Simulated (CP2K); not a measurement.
**Inner-shell spectrum of 2-aminopyridine**

Aim: the absorption lines of gas-phase 2-aminopyridine (C K edge), atom by atom, and how they depend on functional, basis and the core-level correction.

Method: linear-response TDDFT with core-valence separation, all-electron GAPW, in CP2K 2026.2.

## Step 1: Starting point

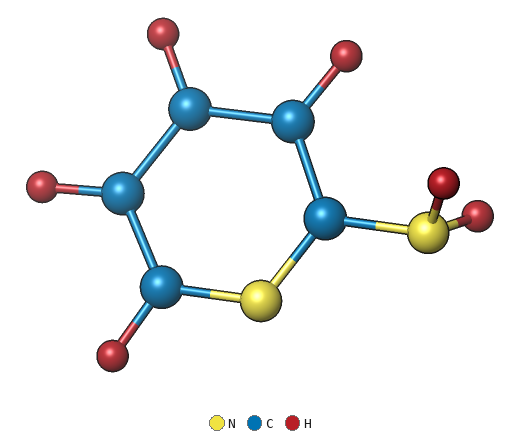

The cell as given, tilted (nitrogen yellow, carbon blue, hydrogen red).

Bond lengths: N1–C2 1.399 Å, C2–C3 1.392 Å, C3–C4 1.393 Å, C4–C5 1.388 Å, C5–C6 1.383 Å, C2–N7 1.342 Å, C6–N7 1.351 Å, N1–H8 1.015 Å, N1–H9 1.015 Å, C3–H10 1.084 Å, C4–H11 1.086 Å, C5–H12 1.084 Å, C6–H13 1.086 Å. Angles: N1–C2–C3 120.0°, N1–C2–N7 117.7°, C3–C2–N7 122.3°, C2–N1–H8 109.5°, C2–N1–H9 109.5°, H8–N1–H9 108.4°, C2–C3–C4 119.1°, C2–C3–H10 120.9°, C4–C3–H10 120.0°, C3–C4–C5 119.2°, C3–C4–H11 120.4°, C5–C4–H11 120.5°, C4–C5–C6 117.9°, C4–C5–H12 121.4°.

## Step 2: Geometry

The start structure is a rough guess, built from the bonding pattern.

Input file run.inp:

```
&GLOBAL
  PROJECT mol
  RUN_TYPE GEO_OPT
  PRINT_LEVEL LOW
  PREFERRED_DIAG_LIBRARY SCALAPACK
&END GLOBAL
&MOTION
  &GEO_OPT
    OPTIMIZER BFGS
    MAX_ITER 60
    MAX_FORCE 6.0E-4
    MAX_DR 6.0E-3
    RMS_DR 3.0E-3
  &END GEO_OPT
&END MOTION
&FORCE_EVAL
  &DFT
    BASIS_SET_FILE_NAME BASIS_MOLOPT_UZH
    POTENTIAL_FILE_NAME POTENTIAL_UZH
    CHARGE 0
    &MGRID
      CUTOFF 320
      REL_CUTOFF 40
    &END MGRID
    &SCF
      EPS_SCF 1.0E-6
      MAX_SCF 60
    &END SCF
    &XC
      &XC_FUNCTIONAL PBE
      &END XC_FUNCTIONAL
    &END XC
  &END DFT
  &SUBSYS
    &CELL
      ABC 13 13 13
      PERIODIC XYZ
    &END CELL
    &TOPOLOGY
      &CENTER_COORDINATES
      &END CENTER_COORDINATES
    &END TOPOLOGY
    &COORD
      N     2.248300   -0.704300    0.123400
      C     0.880700   -0.415000    0.070500
      C     0.453300    0.892500   -0.139500
      C    -0.913100    1.159800   -0.189000
      C    -1.812500    0.115400   -0.027600
      C    -1.300200   -1.153400    0.176700
      N     0.020600   -1.433300    0.227900
      H     2.685700   -0.432400   -0.750800
      H     2.677400   -0.174100    0.874500
      H     1.167700    1.698400   -0.264000
      H    -1.269100    2.172600   -0.351800
      H    -2.882800    0.282900   -0.059700
      H    -1.956000   -2.008900    0.309300
    &END COORD
    &KIND N
      BASIS_SET TZV2P-MOLOPT-PBE-GTH-q5
      POTENTIAL GTH-PBE-q5
    &END KIND
    &KIND C
      BASIS_SET TZV2P-MOLOPT-PBE-GTH-q4
      POTENTIAL GTH-PBE-q4
    &END KIND
    &KIND H
      BASIS_SET TZV2P-MOLOPT-PBE-GTH-q1
      POTENTIAL GTH-PBE-q1
    &END KIND
  &END SUBSYS
&END FORCE_EVAL
```

Run with:

```sh
OMP_NUM_THREADS=2 cp2k.psmp -i run.inp -o run.out
```

Numbers of over 12 decimals in the logs are rounded to 6 here.

The program printed:

```text
 [... set-up and first SCF ...]
    19 DIIS/Diag.  0.91E-06    1.3     0.00000078       -51.8776218730  6.39E-14
  *** SCF run converged in    19 steps ***
  Electronic density on regular grids:        -36.0000000001       -0.0000000001
  Core density on regular grids:               35.9999999975       -0.0000000025
  Total charge density on r-space grids:       -0.0000000026
  Total charge density g-space grids:          -0.0000000026
  Overlap energy of the core charge distribution:               2.83155e-06
[...]
Total charge density on r-space grids:       -0.0000000019
  Total charge density g-space grids:          -0.0000000019
  Overlap energy of the core charge distribution:               2.42431e-06
  Self energy of the core charge distribution:               -124.791425
  Core Hamiltonian energy:                                     38.486990
  Hartree energy:                                              50.312877
  Exchange-correlation energy:                                -15.908409
  Total energy:                                               -51.899965
 ENERGY| Total FORCE_EVAL ( QS ) energy [hartree]            -51.899965
```

Run time: 15 min. Hardware: 2 threads of Arm Neoverse V2, shared host; peak memory 1.2 GiB.

The optimisation converged. Bond lengths (Å): N1–C2 1.386, C2–C3 1.412, C2–N7 1.348, C3–C4 1.388, C4–C5 1.401, C5–C6 1.395, C6–N7 1.344, N–H 1.014 to 1.016, C–H 1.089 to 1.093.

## Step 3: C K edge, PBEh(45%), aug-cc-pVDZ

One atom of each bonding pattern is excited: C2 (bonded to C and 2 N), C3 (bonded to 2 C and H), C4 (bonded to 2 C and H), C5 (bonded to 2 C and H) and C6 (bonded to C, N and H).

Input file run.inp:

```
&GLOBAL
  PROJECT mol
  RUN_TYPE ENERGY
  PRINT_LEVEL LOW
  PREFERRED_DIAG_LIBRARY SCALAPACK
&END GLOBAL
&FORCE_EVAL
  &DFT
    BASIS_SET_FILE_NAME EMSL_BASIS_SETS
    POTENTIAL_FILE_NAME POTENTIAL
    AUTO_BASIS RI_XAS MEDIUM
    CHARGE 0
    &MGRID
      CUTOFF 300
      REL_CUTOFF 50
      NGRIDS 5
    &END MGRID
    &QS
      METHOD GAPW
    &END QS
    &POISSON
      PERIODIC NONE
      PSOLVER WAVELET
    &END POISSON
    &SCF
      SCF_GUESS ATOMIC
      EPS_SCF 1.0E-07
      MAX_SCF 60
    &END SCF
    &XC
      &XC_FUNCTIONAL
        &HYB_GGA_XC_PBEH
          _BETA 0.45
        &END HYB_GGA_XC_PBEH
      &END XC_FUNCTIONAL
      &HF
        FRACTION 0.45
        &MEMORY
          MAX_MEMORY 4800
        &END MEMORY
      &END HF
    &END XC
    &XAS_TDP
      &DONOR_STATES
        DEFINE_EXCITED BY_INDEX
        ATOM_LIST 2 3 4 5 6
        STATE_TYPES 1s 1s 1s 1s 1s
        N_SEARCH 7
        LOCALIZE
      &END DONOR_STATES
      TAMM_DANCOFF T
      N_EXCITED 30
      GRID C 150 200
      &KERNEL
        RI_REGION 3
        &XC_FUNCTIONAL
          &HYB_GGA_XC_PBEH
            _BETA 0.45
          &END HYB_GGA_XC_PBEH
        &END XC_FUNCTIONAL
        &EXACT_EXCHANGE
          FRACTION 0.45
        &END EXACT_EXCHANGE
      &END KERNEL
    &END XAS_TDP
    &LOCALIZE
    &END LOCALIZE
  &END DFT
  &SUBSYS
    &CELL
      ABC 14 14 14
      PERIODIC NONE
    &END CELL
    &TOPOLOGY
      &CENTER_COORDINATES
      &END CENTER_COORDINATES
    &END TOPOLOGY
    &COORD
      N     2.306245   -0.232383    0.218770
      C     0.930165   -0.154187    0.074935
      C     0.241935    1.072519    0.201561
      C    -1.142885    1.065755    0.102124
      C    -1.813863   -0.146202   -0.109435
      C    -1.042189   -1.302907   -0.219069
      N     0.299395   -1.325653   -0.139388
      H     2.702253   -1.105015   -0.118901
      H     2.844985    0.595256   -0.009659
      H     0.790370    1.998330    0.378419
      H    -1.698464    1.999788    0.192393
      H    -2.898633   -0.192561   -0.186930
      H    -1.519314   -2.272740   -0.384818
    &END COORD
    &KIND N
      BASIS_SET aug-cc-pVDZ
      POTENTIAL ALL
    &END KIND
    &KIND C
      BASIS_SET aug-cc-pVDZ
      POTENTIAL ALL
    &END KIND
    &KIND H
      BASIS_SET aug-cc-pVDZ
      POTENTIAL ALL
    &END KIND
  &END SUBSYS
&END FORCE_EVAL
```

The program printed:

```text
[banner, memory and clock lines left out]
 [... set-up lines ...]
 [... banner ...]
 TOTAL NUMBERS AND MAXIMUM NUMBERS
  Total number of            - Atomic kinds:                                   3
                             - Atoms:                                         13
                             - Shell sets:                                    86
                             - Shells:                                        93
                             - Primitive Cartesian functions:                161
                             - Cartesian basis functions:                    229
                             - Spherical basis functions:                    215
  Maximum angular momentum of the orbital basis functions:                     2
 SCF PARAMETERS         Density guess:                                    ATOMIC
                        max_scf:                                              60
                        max_scf_history:                                       0
                        max_diis:                                              4
                        eps_scf:                                        1.00E-07
                        eps_scf_history:                                0.00E+00
                        eps_diis:                                       1.00E-01
                        eps_eigval:                                     1.00E-05
                        level_shift [a.u.]:                             0.000000
                        Mixing method:                           DIRECT_P_MIXING
                        No outer SCF
 Extrapolation method: initial_guess
 Number of electrons:                                                         50
 Number of occupied orbitals:                                                 25
 Number of molecular orbitals:                                                25
 Number of orbital functions:                                                215
 Number of independent orbital functions:                                    215
 SCF WAVEFUNCTION OPTIMIZATION
  Step     Update method      Time    Convergence         Total energy    Change
     1 P_Mix/Diag. 0.40E+00   18.9     2.34324940      -305.5836935365 -3.06E+02
     2 P_Mix/Diag. 0.40E+00    4.1     1.36879751      -304.4319605060  1.15E+00
     3 P_Mix/Diag. 0.40E+00    4.1     0.83021520      -303.9037116400  5.28E-01
     4 P_Mix/Diag. 0.40E+00    4.0     0.50217047      -303.6496203414  2.54E-01
     5 P_Mix/Diag. 0.40E+00    4.0     0.30198215      -303.5205576704  1.29E-01
     6 P_Mix/Diag. 0.40E+00    4.0     0.18024571      -303.4517963822  6.88E-02
     7 P_Mix/Diag. 0.40E+00    4.0     0.10666500      -303.4137660897  3.80E-02
     8 P_Mix/Diag. 0.40E+00    4.0     0.06250568      -303.3921531284  2.16E-02
     9 DIIS/Diag.  0.12E-02    4.0     0.04460750      -303.3796381105  1.25E-02
    10 DIIS/Diag.  0.84E-04    4.0     0.00012015      -303.3615601259  1.81E-02
    11 DIIS/Diag.  0.59E-04    4.1     0.00036290      -303.3615601491 -2.32E-08
    12 DIIS/Diag.  0.41E-04    4.0     0.00014707      -303.3615601617 -1.26E-08
    13 DIIS/Diag.  0.39E-05    4.0     0.00000759      -303.3615601662 -4.55E-09
    14 DIIS/Diag.  0.14E-05    4.0     0.00000400      -303.3615601663 -5.60E-11
    15 DIIS/Diag.  0.11E-05    4.0     0.00000100      -303.3615601663 -1.03E-11
    16 DIIS/Diag.  0.88E-06    4.0     0.00000049      -303.3615601663 -1.59E-12
    17 DIIS/Diag.  0.14E-06    4.0     0.00000031      -303.3615601663 -6.82E-13
    18 DIIS/Diag.  0.11E-06    4.0     0.00000011      -303.3615601663  5.68E-14
    19 DIIS/Diag.  0.23E-07    4.0     0.00000002      -303.3615601663 -2.84E-13
  *** SCF run converged in    19 steps ***
  Electronic density on regular grids:        -36.9243560383       13.0756439617
  Core density on regular grids:               50.0000000000       -0.0000000000
  Hard and soft densities (Lebedev):         -268.5512154002     -255.4755710498
  Total Rho_soft + Rho1_hard - Rho1_soft      -50.0000003888
  Total charge density (r-space):              -0.0000003888
  Total Rho_soft + Rho0_soft (g-space):        -0.0000004575
  Overlap energy of the core charge distribution:               9.19986e-06
  Self energy of the core charge distribution:               -249.625730
  Core Hamiltonian energy:                                    -48.575533
  Hartree energy:                                              95.811637
  Exchange-correlation energy:                                 -9.747365
  Hartree-Fock Exchange energy:                               -18.559782
  GAPW| Exc from hard and soft atomic rho1:                   -14.537902
  GAPW| local Eh = 1 center integrals:                        -58.126894
  Total energy:                                              -303.361560
  !===========================================================================!
  !                              XAS TDP                                      !
  !    Starting TDDFPT driven X-rays absorption spectroscopy calculations     !
  !===========================================================================!
  # Create and initialize the XAS_TDP environment
 LOCALIZE| The spread relative to a set of orbitals is computed
 LOCALIZE| Orbitals to be localized: Those with index between          1 and        7
[...]
[... set-up lines ...]
  XAS_TDP| Exact Exchange Kernel: Yes
  EXACT_EXCHANGE| Scale: 0.450
  EXACT_EXCHANGE| Potential : Coulomb
  EXACT_EXCHANGE| EPS_SCREENING: 1.0E-08
  XAS_TDP| Overlap matrix occupation:  1.00
  # Localizing core orbitals for better identification
    Spread Functional     sum_in -w_i ln(|z_in|^2)    sum_in w_i(1-|z_in|^2)
                          sum_in w_i(1-|z_in|^2)/n
    Initial Spread (Berry) :                 0.6471614076        0.6465862381
                                             0.0923694626
    Localization by iterative Jacobi rotation
    Localization  for spin   1 converged in      2 iterations
    Spread Functional     sum_in -w_i ln(|z_in|^2)    sum_in w_i(1-|z_in|^2)
                          sum_in w_i(1-|z_in|^2)/n
    Total Spread (Berry) :                   0.6340106043        0.6334609130
                                             0.0904944161
  # Diagonalize localized MOs wrt the KS matrix in the subspace of each excited
    atom for better donor state identification.
  # Assign the relevant subset of the    7  lowest energy MOs to excited atoms
                    Associated    Associated        Distance to   MO spread (Ang^2)
  Spin  MO index    atom index     atom kind    MO center (Ang)   -w_i ln(|z_ij|^2)
     1         3             2             C          6.379E-05           2.756E-02
     1         4             6             C          6.781E-05           2.756E-02
     1         5             4             C          5.208E-06           2.757E-02
     1         6             3             C          1.428E-05           2.757E-02
     1         7             5             C          1.166E-05           2.757E-02
  # Integrating the xc kernel on the atomic grids ...
      Excited atom, natoms in RI_REGION:
                 2                   10
                 3                   10
                 4                    9
                 5                    9
                 6                    8
  # Computing the RI 3-center Coulomb integrals ...
  # Computing the RI 3-center Exchange integrals for batch    1(/   3) of 2 atoms of kind: C
  # Start of calculations for donor state of type 1s for atom   4 of kind C
    The following localized MO(s) have been associated with the donor state(s)
    based on the overlap with the components of a minimal STO basis:
                                             Spin   MO index     overlap(sum)
                                                1          5          0.97974
    The next best overlap for spin 1 is 0.00000 for MO with index    1
    Mulliken population analysis retricted to the associated MO(s) yields:
                                                  Spin  MO index     charge
                                                     1         5      0.978
    Calculations done:
    First singlet XAS excitation energy (eV):                281.228116
  # Start of calculations for donor state of type 1s for atom   5 of kind C
    The following localized MO(s) have been associated with the donor state(s)
    based on the overlap with the components of a minimal STO basis:
                                             Spin   MO index     overlap(sum)
                                                1          7          0.98008
    The next best overlap for spin 1 is 0.00000 for MO with index    1
    Mulliken population analysis retricted to the associated MO(s) yields:
                                                  Spin  MO index     charge
                                                     1         7      0.979
    Calculations done:
    First singlet XAS excitation energy (eV):                281.767595
  # Computing the RI 3-center Exchange integrals for batch    2(/   3) of 1 atoms of kind: C
  # Start of calculations for donor state of type 1s for atom   6 of kind C
    The following localized MO(s) have been associated with the donor state(s)
    based on the overlap with the components of a minimal STO basis:
                                             Spin   MO index     overlap(sum)
                                                1          4          0.98613
    The next best overlap for spin 1 is 0.00000 for MO with index    1
    Mulliken population analysis retricted to the associated MO(s) yields:
                                                  Spin  MO index     charge
                                                     1         4      0.985
    Calculations done:
    First singlet XAS excitation energy (eV):                281.697387
  # Computing the RI 3-center Exchange integrals for batch    3(/   3) of 2 atoms of kind: C
  # Start of calculations for donor state of type 1s for atom   2 of kind C
    The following localized MO(s) have been associated with the donor state(s)
    based on the overlap with the components of a minimal STO basis:
                                             Spin   MO index     overlap(sum)
                                                1          3          0.98423
    The next best overlap for spin 1 is 0.00000 for MO with index    1
    Mulliken population analysis retricted to the associated MO(s) yields:
                                                  Spin  MO index     charge
                                                     1         3      0.983
    Calculations done:
    First singlet XAS excitation energy (eV):                283.040223
  # Start of calculations for donor state of type 1s for atom   3 of kind C
    The following localized MO(s) have been associated with the donor state(s)
    based on the overlap with the components of a minimal STO basis:
                                             Spin   MO index     overlap(sum)
                                                1          6          0.97955
    The next best overlap for spin 1 is 0.00000 for MO with index    1
    Mulliken population analysis retricted to the associated MO(s) yields:
                                                  Spin  MO index     charge
                                                     1         6      0.978
    Calculations done:
    First singlet XAS excitation energy (eV):                281.505574
  !===========================================================================!
  !     End of TDDFPT driven X-rays absorption spectroscopy calculations      !
  !===========================================================================!
 ENERGY| Total FORCE_EVAL ( QS ) energy [hartree]           -303.361560
```

The job ended after 2 min (2 threads; peak memory 2.6 GiB; 3.5 min of CPU time).

215 basis functions. The leading line of an atom is its first one with 35 % of the strongest within 2.5 eV of its lowest line over the strength cut. The first lines with a strength over 0.0015, states within 0.01 eV together:

```tsv
atom	energy (eV)	states	strength, one atom
C2 (bonded to C and 2 N)	283.04	1	0.0652
	287.02	1	0.0022
	287.80	1	0.0020
	288.12	1	0.0015
	288.80	1	0.0045
	288.99	1	0.0016
	289.11	1	0.0071
C3 (bonded to 2 C and H)	281.51	1	0.0423
	283.28	1	0.0027
	284.05	1	0.0111
	285.24	1	0.0040
	285.80	1	0.0024
	285.83	1	0.0025
	285.93	1	0.0022
C4 (bonded to 2 C and H)	281.23	1	0.0557
	284.50	1	0.0113
	286.21	1	0.0018
	286.31	1	0.0021
	286.45	1	0.0028
	287.28	1	0.0038
	287.39	1	0.0020
C5 (bonded to 2 C and H)	281.77	1	0.0487
	284.00	1	0.0100
	284.91	1	0.0017
	285.52	1	0.0017
	285.70	1	0.0020
	285.75	1	0.0024
	286.46	1	0.0018
C6 (bonded to C, N and H)	281.70	1	0.0569
	285.16	1	0.0108
	285.90	1	0.0020
	286.80	1	0.0033
	286.93	1	0.0017
	287.71	1	0.0019
	287.90	2	0.0066
```

On this uncorrected scale the thresholds (GW2X ionisation energy less its shift, from the run below) lie at C2 288.0, C3 286.1, C4 286.5, C5 285.9 and C6 286.9 eV; lines above them are discretised continuum.

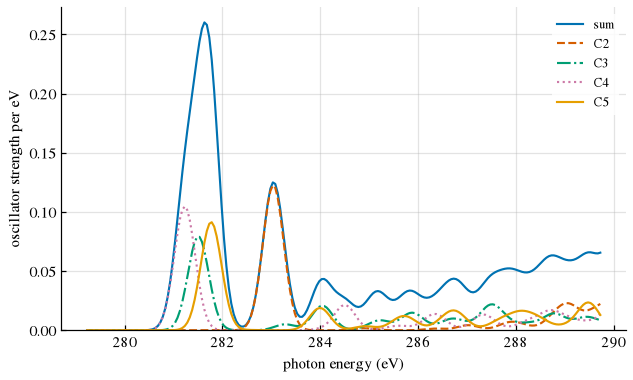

The C K spectrum of all atoms, Gaussian full width 0.5 eV.

[end of part 1 of 3]

[Banner, clock and machine lines of the logs are left out without a mark of their own.]

[Logs are printed without paths, hosts, clocks, repeated set-up lines and the standing remarks that a program may print on its own settings, such as how far it seeks lower states.]

[Hosts, paths, dates, database ids (printed as entryN), source tags and the programs' standing remarks are cut or masked in the printed files.]
